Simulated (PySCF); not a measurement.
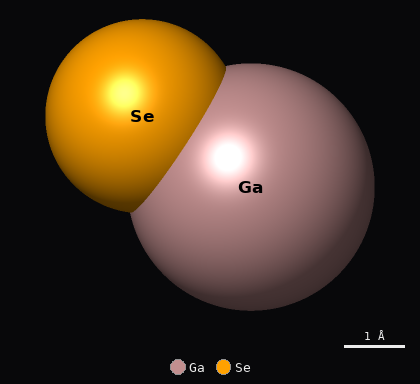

A diatomic species, drawn at its LDA/3-21G (UKS) bond length. Charge 0, doublet. Singly occupied orbitals: σ↑. Program: PySCF 2.14.0; non-relativistic.

Give the equilibrium distance, the harmonic wavenumber and the dissociation energy to ground-configuration atoms with CCSD(T)/3-21G (UHF); LDA/3-21G (UKS); M06/3-21G (UKS); SCS-MP2/3-21G (UHF); r2SCAN/3-21G (UKS).

The species is GaSe.

| level | r_e (Å) | ω_e (cm⁻¹) | D_e (eV) |
| --- | --- | --- | --- |
| CCSD(T)/3-21G (UHF) | 2.281 | 302 | 2.74 |
| LDA/3-21G (UKS) | 2.203 | 330 | 4.42 |
| M06/3-21G (UKS) | 2.233 | 307 | 3.39 |
| SCS-MP2/3-21G (UHF) | 2.241 | 323 | 2.51 |
| r2SCAN/3-21G (UKS) | 2.226 | 329 | 3.75 |
